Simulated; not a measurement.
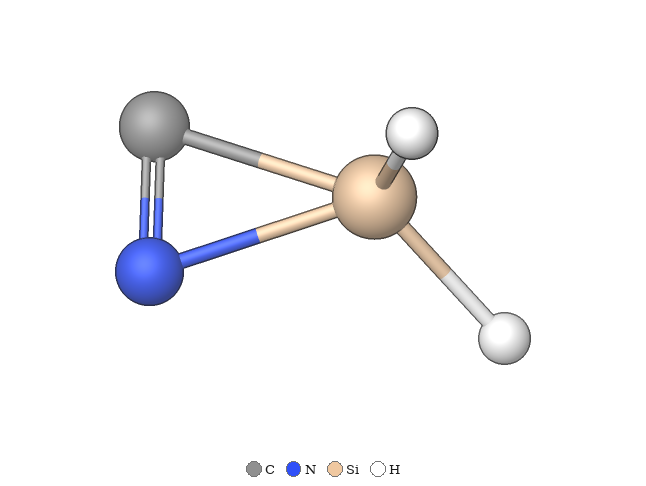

The species is neutral and a spin doublet. Geometry: a frame of the PBE0-D4/def2-SVP trajectory. Level of theory: UKS PBE0-D4/def2-TZVPP.

What does the calculation give?

The species is CH₂NSi (`[C]1=N[SiH2]1`).
- dipole moment: 1.97 D
- HOMO energy (Kohn–Sham orbital): −6.43 eV
- ⟨S²⟩ of the determinant: 0.760

The run behind this (5 atoms in its input) needed 4.2 s (wall time) on one thread (processor not recorded). The program was a development build.
